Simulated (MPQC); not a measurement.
**ZnHCl (SMILES [Cl][ZnH]) at 6 levels**

Aim: a comparison of 6 runs (HF/STO-3G, HF/3-21G, HF/def2-SVP, BLYP/6-31G**, MP2/STO-3G, MP2/def2-SVP) of ZnHCl. 

The calculation is run with MPQC 2.3.1.

3 further runs of the same task are left out: 1 that didn't finish, 2 set aside as unsound or not needed.

## 1. Starting point

The species is ZnHCl (3 atoms), meant as a singlet with charge 0. As SMILES, `[Cl][ZnH]`. Geometry: relaxed at PBE0-D4/def2-TZVP.

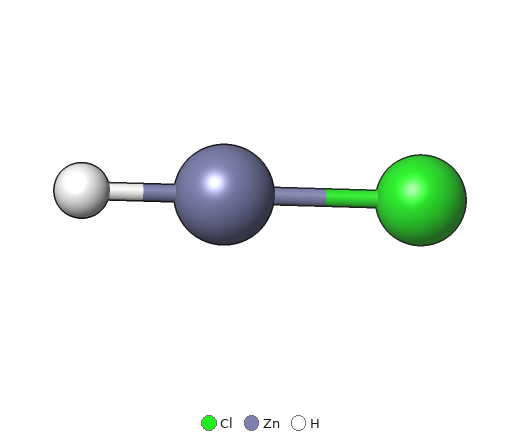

The structure, seen from a chosen angle (chlorine green, zinc blue, hydrogen white).

## 2. Energy and forces at HF/STO-3G (run 1)

File run.in:

```
% emacs should use -*- KeyVal -*- mode
molecule<Molecule>: (
    symmetry = c1
    unit = angstrom
    { atoms geometry } = {
        Cl [ 1.621600 -0.593300 0.815700 ]
        Zn [ -0.168900 0.036300 -0.087800 ]
        H  [ -1.463600 0.492300 -0.741100 ]
    }
)
basis<GaussianBasisSet>: (
    name = "STO-3G"
    molecule = $:molecule
    basisdir = "."
    puream = yes
)
mpqc: (
    checkpoint = no
    savestate = no
    restart = no
    do_energy = yes
    do_gradient = yes
    optimize = no
    mole<CLHF>: (
        molecule = $:molecule
        basis = $:basis
        total_charge = 0
        memory = 1000000000
        print_evals = yes
        maxiter = 120
        value_accuracy = 1e-08
        guess_wavefunction<CLHF>: (
            molecule = $:molecule
            total_charge = 0
            memory = 1000000000
            value_accuracy = 1e-3
            basis<GaussianBasisSet>: (
                name = "STO-3G"
                molecule = $:molecule
            )
        )
    )
)
```

The basis set STO-3G is read from a file made from the Basis Set Exchange's data (not shown).

Command:

```sh
$ mpqc -o run.out run.in
```

Standard output:

```text
MPQC: Massively Parallel Quantum Chemistry
[...]
      CLSCF::init: total charge = 0
[...]
      nbasis = 28
[...]
      iter     1 energy = -2209.8143735717 delta = 5.16867e-01
[...]
  LUMO is    25   A =   0.183805
  total scf energy = -2212.4222168292
[...]
Value of the MolecularEnergy: -2212.4222168292
  Gradient of the MolecularEnergy:
      1    0.0266400223
      2   -0.0094198659
      3    0.0134416609
      4    0.0177051175
      5   -0.0061263743
      6    0.0089362222
      7   -0.0443451398
      8    0.0155462402
      9   -0.0223778831
  Function Parameters:
    value_accuracy    = 8.859494e-09 (1.000000e-08) (computed)
[...]
      symmetry = c1
[...]
```

It took 0.38 s on 1 thread of Arm Neoverse V1, shared host.

## 3. Energy and forces at HF/3-21G (run 2)

File input.in:

```
molecule<Molecule>: (
   symmetry = c1
   unit = bohr
   { atoms geometry } = {
      Cl [ 3.06437988    -1.12117451     1.54144960 ]
      Zn [ -0.31917474     0.06859706    -0.16591795 ]
      H  [ -2.76580316     0.93031217    -1.40047603 ]
   }
)
basis<GaussianBasisSet>: (
   name = "3-21G"
   molecule = $:molecule
   basisdir = "."
   puream = yes
)
mpqc: (
   checkpoint = no
   savestate = no
   restart = no
   do_energy = yes
   do_gradient = yes
   optimize = no
   mole<CLHF>: (
      molecule = $:molecule
      basis = $:basis
      total_charge = 0
      memory = 1000000000
      print_evals = yes
      maxiter = 120
      value_accuracy = 1e-08
      guess_wavefunction<CLHF>: (
         molecule = $:molecule
         total_charge = 0
         memory = 1000000000
         value_accuracy = 1e-3
         basis<GaussianBasisSet>: (
            name = "STO-3G"
            molecule = $:molecule
         )
      )
   )
)
```

The basis set 3-21G is read from a file made from the Basis Set Exchange's data (not shown).

Command:

```sh
$ mpqc input.in > input.out
```

Standard output:

```text
MPQC: Massively Parallel Quantum Chemistry
[...]
      CLSCF::init: total charge = 0
[...]
      nbasis = 28
[...]
      iter     1 energy = -2209.8143732731 delta = 5.16867e-01
[...]
  LUMO is    25   A =   0.053079
  total scf energy = -2226.9003911843
[...]
Value of the MolecularEnergy: -2226.9003911843
  Gradient of the MolecularEnergy:
      1   -0.0270303841
      2    0.0095050344
      3   -0.0136397336
      4    0.0201496347
      5   -0.0070819344
      6    0.0101677302
      7    0.0068807494
      8   -0.0024231000
      9    0.0034720033
  Function Parameters:
    value_accuracy    = 7.033922e-09 (1.000000e-08) (computed)
[...]
      symmetry = c1
[...]
```

Wall time 0.7 s (1 thread of Arm Neoverse V1, shared host).

Runs 3 to 5 aren't shown in full; the table further down has their settings and results.

## 4. Energy and forces at MP2/def2-SVP (run 6)

File input.in:

```
% emacs should use -*- KeyVal -*- mode
molecule<Molecule>: (
  symmetry = c1
  unit = angstrom
  { atoms geometry } = {
    Cl [ 1.621600    -0.593300     0.815700 ]
    Zn [ -0.168900     0.036300    -0.087800 ]
    H  [ -1.463600     0.492300    -0.741100 ]
  }
)
basis<GaussianBasisSet>: (
  name = "def2-SVP"
  molecule = $:molecule
  basisdir = "."
  puream = yes
)
mpqc: (
  checkpoint = no
  savestate = no
  restart = no
  do_energy = yes
  do_gradient = yes
  optimize = no
  mole<MBPT2>: (
    molecule = $:molecule
    basis = $:basis
    memory = 1000000000
    method = mp
    nfzc = 10
    reference<CLHF>: (
      molecule = $:molecule
      basis = $:basis
      total_charge = 0
      memory = 1000000000
      print_evals = yes
      maxiter = 120
      value_accuracy = 1e-08
      guess_wavefunction<CLHF>: (
        molecule = $:molecule
        total_charge = 0
        memory = 1000000000
        value_accuracy = 1e-3
        basis<GaussianBasisSet>: (
          name = "STO-3G"
          molecule = $:molecule
        )
      )
    )
  )
)
```

The basis set def2-SVP is read from a file made from the Basis Set Exchange's data (not shown).

Command:

```sh
$ mpqc input.in > input.out
```

Standard output:

```text
MPQC: Massively Parallel Quantum Chemistry
[...]
      CLSCF::init: total charge = 0
[...]
      nbasis = 28
[...]
      iter     1 energy = -2209.8143735717 delta = 5.16867e-01
[...]
  LUMO is    25   A =   0.083557
  total scf energy = -2237.5395562193
[...]
  MP2 correlation energy [au]:         -0.502577638759
  MP2 energy [au]:                   -2238.042133858082
[...]
Value of the MolecularEnergy: -2238.0421338581
  Gradient of the MolecularEnergy:
      1   -0.0025579628
      2    0.0009069347
      3   -0.0012906109
      4    0.0033667435
      5   -0.0012021207
      6    0.0016985014
      7   -0.0008087807
      8    0.0002951859
      9   -0.0004078905
[...]
        symmetry = c1
[...]
```

It took 6.6 s on 1 thread of Arm Neoverse V1, shared host; peak memory 0.23 GiB.

## 5. All runs side by side

```
run                               level  starting guess  integration grid   energy (Eh)  HOMO energy (eV)  LUMO energy (eV)  HOMO–LUMO gap (eV)  wall time
  1                           HF/STO-3G          STO-3G                 –  -2212.422217             -4.73              5.00                9.73     0.38 s
  2                            HF/3-21G          STO-3G                 –  -2226.900391            -12.06              1.44               13.50      0.7 s
  3                         HF/def2-SVP          STO-3G                 –  -2237.539556            -11.77              2.27               14.04      2.3 s
  4  BLYP/6-31G** (spherical functions)   huckel STO-3G             xfine  -2239.943079             -7.21             -1.16                6.05       26 s
  5                          MP2/STO-3G          STO-3G                 –  -2212.514075             -4.73              5.00                9.73     0.94 s
  6                        MP2/def2-SVP          STO-3G                 –  -2238.042134            -11.77              2.27               14.04      6.6 s
```

## 6. Summary of results

```
                                           quantity           value
                                run 6: total energy  -2238.04213 Eh
         run 6: HOMO energy (Hartree–Fock orbitals)       -11.77 eV
         run 6: LUMO energy (Hartree–Fock orbitals)         2.27 eV
       run 6: HOMO–LUMO gap (Hartree–Fock orbitals)        14.04 eV
run 6: correlation energy (10 core orbitals frozen)      -502.6 mEh
                    run 6: largest force on an atom      0.204 eV/Å
```

What this shows: Over runs 1, 2, 3, 4 the HOMO–LUMO gap runs from 6.05 eV (BLYP/6-31G**) to 14.04 eV (HF/def2-SVP). The two ends differ in method and basis. In runs 1, 5 the basis is minimal, so the values are rough. All runs together took 37 s, the longest 26 s.
